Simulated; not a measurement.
# Al on the B site in BAs: how the atoms around it move

Al on the B site in BAs, a crystal with space group F4̄3m: charge state −1, in a supercell of 54 atoms whose total spin moment was set to 1 μB. The atoms were relaxed with r²SCAN.

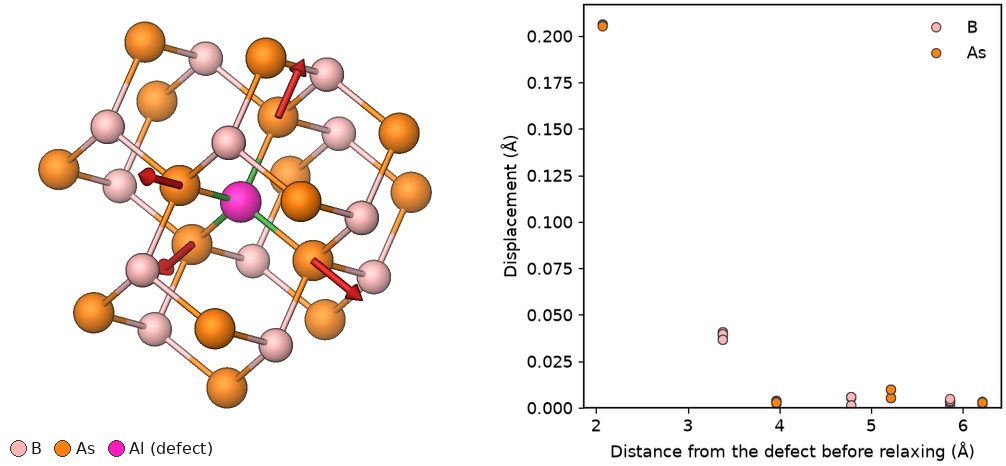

Left: the surroundings of the defect before relaxing, with arrows 7 times as long as the displacements. Right: how far each other atom moves.

The nearest neighbours of the Al atom are four As. Their distance from it grows from 2.07 to 2.28 Å on average. The largest displacement of another atom is 0.21 Å; beyond 5.1 Å, half the shortest distance between a defect and its periodic image, no atom moves by more than 0.02 Å.

Cost of the run (relaxation of atoms, r2SCAN, spin-polarised, AlB26As27, 54 atoms, charge -1, k-mesh 2×2×2, cutoff 500 eV): 17 min of wall time on 4 threads of Arm Neoverse V1, shared host.
